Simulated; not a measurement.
Run report: LaP, single-point calculation

LaP (Fm-3m, 2 atoms in the cell), computed with DFT PBE, scalar-relativistic, plane waves, PAW, no spin polarisation.

Figures and captions count atoms from 1; the log counts them from 0 in places.

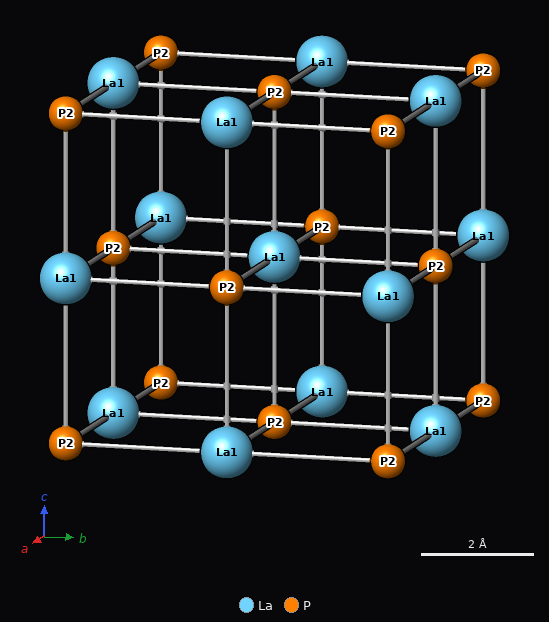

The structure as given in the input (ball-and-stick view of the cell 4 times as large as that of the calculation, set on its symmetry axes, seen slightly off an axis; atoms are numbered from 1 in the order of the input). An atom can appear more than once, as a periodic image. Near neighbours in the periodic cell (some may lie outside the picture): La has 6 P at 3.02 Å; P has 6 La at 3.02 Å.

Input file
```yaml
crystal:
  lattice:
    - [0.0, 3.0225071548, 3.0225071548]
    - [3.0225071548, 0.0, 3.0225071548]
    - [3.0225071548, 3.0225071548, 0.0]
  atoms:
    - { symbol: La, position: [0.5, 0.5, 0.5] }
    - { symbol: P, position: [0.0, 0.0, 0.0] }
basis:
  ecutwfc: 420
  ecutrho_ratio: 4
kpoints:
  mp_grid: { grid: [10, 10, 10] }
hamiltonian:
  xc: pbe
scf:
  occupations: { method: gaussian, width: 0.05 }
output:
  forces: true
  stress: true
  eigenvalues: true
```

Launched with:
```bash
dft run input.yaml --threads 2 --pin off --max-ram 2662MiB --backend cpu --events-out ev --progress --plain --runs-dir out
```

What the program printed
```
Engine: dft, x86_64-unknown-linux-gnu
Pseudopotentials: kind: paw
Pseudopotential: La, paw, valence charge 11, recommended cutoff 420 eV (normal), La.paw
Pseudopotential: P, paw, valence charge 5, recommended cutoff 420 eV (normal), P.paw
Functional definition: PBE
  parameter kappa = 0.804
  parameter beta = 0.06672455060314922
  exchange = pbe_x(kappa = kappa, mu = beta*pi^2/3)
  correlation = pbe_c(beta = beta)
Crystal: 2 atoms, lattice volume = 55.225 Å³
Basis set: ecut = 420 eV, 1067 PW (Γ), exchange–correlation on 60×60×60 points (8 copies of the dense FFT grid, shifted against one another)
Bands: 12, of which v1, the nominal top of the filled ones, is band 8 counted from 1 (7 counted from 0)
Symmetry: 48 space group operations
Space group: Fm-3m (ITA 225), of the structure as read, at distance tolerance 3.8e-5 Å
k-points: 47 of 1000
Non-local potential: La, projectors of the file, l = 0: 3, l = 1: 2, l = 2: 2, l = 3: 3
Non-local potential: P, projectors of the file, l = 0: 2, l = 1: 2, l = 2: 2
PAW form: soft (Blöchl's): semilocal exchange-correlation on the pseudo side does not see the compensation charge
PAW one-centre angular grid: La, 590 points (default); XC on 64 Gauss nodes
PAW one-centre angular grid: P, 110 points (default); XC on 64 Gauss nodes
Initial density: superposition of atomic densities (neutral atoms: chi_scale 0, normalization atom), corrected by the library's trained network
Initial wavefunctions: pseudopotential atomic-orbital guess
Functional: x = pbe(κ = 0.804, μ = 0.2195149727645171), c = pbe(β = 0.06672455060314922)
SCF iter   1: F=—  HF=-7008.959975 eV  |F-HF|=—  |Δ(HF+E_count)|=         —  Δρ=1.02e-3  dr2=1.20e-3  ethr=1.77e-3  ⟨swp⟩=5.0  Hψ=3091  notcnv=0
preconditioner: auto → none  [insulator: Δε(μ)=0.117 eV  Ē_g=10.920 eV  σ=0.050 eV  W_gap=0.90  n_scr=14 (ndim 8)  ℏωp=18.7 eV  f_vac=0.000  D(μ)=0.11/eV (n_scr^D=0)  ε∞_Penn≈3.9]
SCF iter   2: F=—  HF=-7008.959012 eV  |F-HF|=—  |Δ(HF+E_count)|=   9.63e-4  Δρ=6.16e-4  dr2=3.94e-4  ethr=7.49e-6  ⟨swp⟩=2.4  Hψ=1535  notcnv=0
SCF iter   3: F=—  HF=-7008.958920 eV  |F-HF|=—  |Δ(HF+E_count)|=   9.13e-5  Δρ=2.20e-4  dr2=6.81e-6  ethr=2.46e-6  ⟨swp⟩=2.0  Hψ=824  notcnv=0
SCF iter   4: F=—  HF=-7008.958940 eV  |F-HF|=—  |Δ(HF+E_count)|=   1.95e-5  Δρ=6.36e-5  dr2=9.02e-7  ethr=4.25e-8  ⟨swp⟩=2.0  Hψ=937  notcnv=0
SCF iter   5: F=—  HF=-7008.958942 eV  |F-HF|=—  |Δ(HF+E_count)|=   2.35e-6  Δρ=1.71e-5  dr2=1.08e-7  ethr=5.63e-9  ⟨swp⟩=2.0  Hψ=896  notcnv=0
SCF iter   6: F=-7008.958942 eV  HF=-7008.958942 eV  |F-HF|=6.66e-9  |Δ(HF+E_count)|=   2.65e-8  Δρ=8.53e-6  dr2=2.21e-8  ethr=6.25e-10  ⟨swp⟩=5.6  Hψ=2740  notcnv=0
SCF 1 converged in 6 iterations: F = -7008.958942 eV  dr2 = 2.21e-8
  greatest PAW one-centre occupation: 0.972 electrons in one spin orbital (limit 2), on the La atom at site 0 (counted from 0), in its partial waves of l = 0
SCF converged after 6 iterations
Free energy (F): -7008.958942 eV
Harris-Foulkes:  -7008.958942 eV  (|F-HF|=6.66e-9)
Internal energy: -7008.958786 eV  (E = F + TS)
E sigma→0 (E₀):  -7008.958864 eV
Entropy (-TS):   -0.000156 eV (-0.078 meV/atom)
Fermi energy:    8.870837 eV
--- Per-component energies (eV) ---
  E_band       = -39.542489
  E_kinetic    = 261.131455
  E_local      = -395.134984  (includes V_loc(G=0)·N_el)
  E_nonlocal   = 129.792313
  E_hartree    = 122.331934
  E_xc         = -200.974121
  E_vxc        = -208.437596  (∫ρ·V_xc dr)
  E_paw        = -5986.068644  (= ΣΔE_a)
  E_vpaw       = -71.559438  (= ΣTr[D̂ρ^β])
  E_aug_tail   = 0.000003  (compensation charges beyond the density's cutoff)
  E_ewald      = -940.036741
  E_smearing   = -0.000156  (= −TS)
  E_closure    = 0.000000  (closes the sum)
  Σ components = -7008.958942   (vs F -7008.958942, Δ=0.00e0)
--- Forces (eV/Å), atoms counted from 1 ---
  atom   1  La     0.00000000    -0.00000000     0.00000000
  atom   2  P     -0.00000000     0.00000000     0.00000000
  max |Σ_I F_I| component: 7.76e-30 eV/Å
--- Stress (GPa, compression-positive) ---
        0.299613       0.000000       0.000000
        0.000000       0.299613       0.000000
        0.000000       0.000000       0.299613
  P = ⅓ Tr σ = 0.2996 GPa (2.996 kbar)
--- Band table (eV; the first three rows and the last of 47) ---
  k-point 0: bands = ["-22.9253", "-6.4466", "-6.4466", "-6.4466", "-0.2828", "8.9480", "8.9480", "8.9480", "10.6602", "10.6602", "10.6602", "11.4455"]
  k-point 1: bands = ["-22.9209", "-6.5181", "-6.4514", "-6.4514", "-0.1509", "8.4924", "8.6603", "8.6603", "10.6503", "10.7927", "10.7927", "11.5847"]
  k-point 2: bands = ["-22.9095", "-6.6955", "-6.4638", "-6.4638", "0.1952", "7.5919", "8.1174", "8.1174", "10.6931", "11.1002", "11.1002", "11.7674"]
  k-point 46: bands = ["-22.8647", "-6.8293", "-6.7396", "-6.6844", "0.4429", "7.3325", "7.8750", "7.9319", "10.6177", "11.3698", "11.7584", "11.7858"]
```

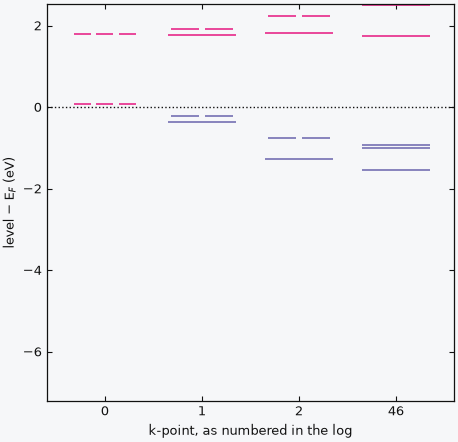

Kohn–Sham levels near the Fermi level (dotted) at the few k-points that the log prints; levels within 0.02 eV of each other stand side by side. The system is metallic on the full mesh.

Key numbers

```tsv
quantity	value
outcome	converged
space group (tolerance 0.01 Å)	Fm-3m (225)
electrons treated	16
free energy	−7008.9589 eV
Fermi energy	8.871 eV
gap on the k-point mesh	none (metallic)
pressure	0.30 GPa
largest force (length of the vector)	under 0.001 eV/Å
hardware	2 threads of Intel Xeon (Sapphire Rapids), 32 GiB of memory available, shared host
wall time	1 s (CPU time 1.8 s)
peak memory	0.41 GiB
```
